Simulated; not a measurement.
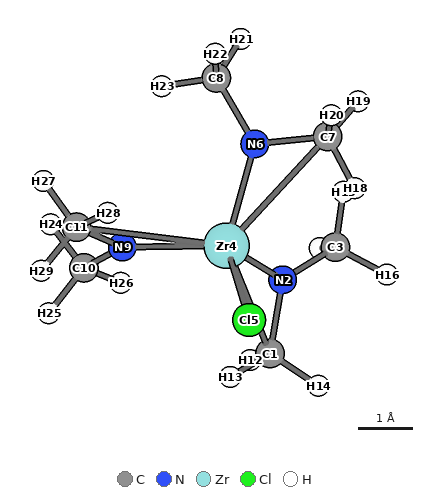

Figure 1. The structure as given in the input (ball-and-stick view, seen at a tilt; atoms are numbered from 1 in the order of the input). Sticks mark near contacts. Bond lengths as drawn: Cl–Zr 2.42 Å, C–H 1.09 to 1.10 Å, C–N 1.44 Å, C–Zr 2.91 to 2.92 Å and N–Zr 2.02 Å.

# Run report: C6H18ClN3Zr, single-point calculation

System: C6H18ClN3Zr.
Method: RKS B2PLYP/def2-mTZVP.

The geometry comes from this level: PBE0-D4/def2-TZVP.

**Input file**
```yaml
crystal:
  periodic: [false, false, false]
  atoms:
    - {symbol: C, position_ang: [-1.649661, -2.447343, 0.194993]}
    - {symbol: N, position_ang: [-1.487770, -1.048211, 0.515805]}
    - {symbol: C, position_ang: [-2.330254, -0.614171, 1.596860]}
    - {symbol: Zr, position_ang: [-0.208220, -0.083552, -0.719452]}
    - {symbol: Cl, position_ang: [-0.877226, -0.349311, -3.025765]}
    - {symbol: N, position_ang: [-0.185818, 1.870896, -0.196900]}
    - {symbol: C, position_ang: [-1.442587, 2.540753, -0.438963]}
    - {symbol: C, position_ang: [0.840931, 2.752096, 0.288662]}
    - {symbol: N, position_ang: [1.645005, -0.837065, -0.418662]}
    - {symbol: C, position_ang: [2.166732, -1.873584, 0.429625]}
    - {symbol: C, position_ang: [2.638595, -0.269258, -1.300211]}
    - {symbol: H, position_ang: [-1.380634, -3.095370, 1.041771]}
    - {symbol: H, position_ang: [-1.006837, -2.735847, -0.648473]}
    - {symbol: H, position_ang: [-2.681763, -2.685655, -0.098138]}
    - {symbol: H, position_ang: [-2.178286, 0.448567, 1.796557]}
    - {symbol: H, position_ang: [-3.395536, -0.770423, 1.370939]}
    - {symbol: H, position_ang: [-2.111227, -1.163529, 2.524125]}
    - {symbol: H, position_ang: [-2.194418, 1.840438, -0.829125]}
    - {symbol: H, position_ang: [-1.856895, 2.978796, 0.480729]}
    - {symbol: H, position_ang: [-1.344273, 3.344934, -1.181606]}
    - {symbol: H, position_ang: [0.555815, 3.214695, 1.244821]}
    - {symbol: H, position_ang: [1.044553, 3.569222, -0.419212]}
    - {symbol: H, position_ang: [1.771040, 2.203081, 0.449485]}
    - {symbol: H, position_ang: [2.967614, -1.495662, 1.081697]}
    - {symbol: H, position_ang: [2.588949, -2.704040, -0.155303]}
    - {symbol: H, position_ang: [1.378761, -2.275650, 1.069759]}
    - {symbol: H, position_ang: [3.456720, 0.208188, -0.741705]}
    - {symbol: H, position_ang: [2.197540, 0.502142, -1.947140]}
    - {symbol: H, position_ang: [3.079171, -1.025157, -1.965203]}
basis:
  gaussian: {orbitals: def2-mTZVP}
hamiltonian: {xc: {name: B2PLYP}}
outputs: {forces: true}
output: {forces: true}
```

Hardware: 11 CPU threads, shared host.

Run as:
```bash
dft run in.yaml --threads 11 --pin off --events-out ev --progress --plain --max-ram 174080MiB --backend cuda --devices 0, --max-vram 75GiB
```

**Output**
```
Error: YAML parse error: error: line 36 column 1: unknown field `outputs`, expected one of crystal, accuracy, basis, kpoints, hamiltonian, magnetization, projection, total_charge, correlation, batch, efield, external_charges, scf, relax, neb, saddle, md, ramp, phonons, dielectric, real_time, elastic, magnetic_configurations, gw, evaluate, workflow, output, checkpoint, execution
  --> <input>:36:1
   |
34 |   gaussian: {orbitals: def2-mTZVP}
35 | hamiltonian: {xc: {name: B2PLYP}}
36 | outputs: {forces: true}
   | ^ unknown field `outputs`, expected one of crystal, accuracy, basis, kpoints, hamiltonian, magnetization, projection, total_charge, correlation, batch, efield, external_charges, scf, relax, neb, saddle, md, ramp, phonons, dielectric, real_time, elastic, magnetic_configurations, gw, evaluate, workflow, output, checkpoint, execution
37 | output: {forces: true}
   |
```

**What the run reported**

```tsv
quantity	value
outcome	refused by the program
```

**Diagnosis**

This input holds a deliberate fault: key. The program refused the input: “YAML parse error: error: line 36 column 1: unknown field `outputs`, expected one of crystal, accuracy, basis, kpoints, hamiltonian, magnetization, projection, total_charge, correlation, batch, efield, external_charges, scf, relax, neb, saddle, md, ramp, phonons, dielectric, real_time, elastic, magnetic_configurations, …”

The run behind this (29 atoms in its input) lasted 0.05 s of wall time on one NVIDIA H100 GPU, with 11 threads of AMD EPYC 7R13. The machine was shared, so the time is rough. The program was a development build.
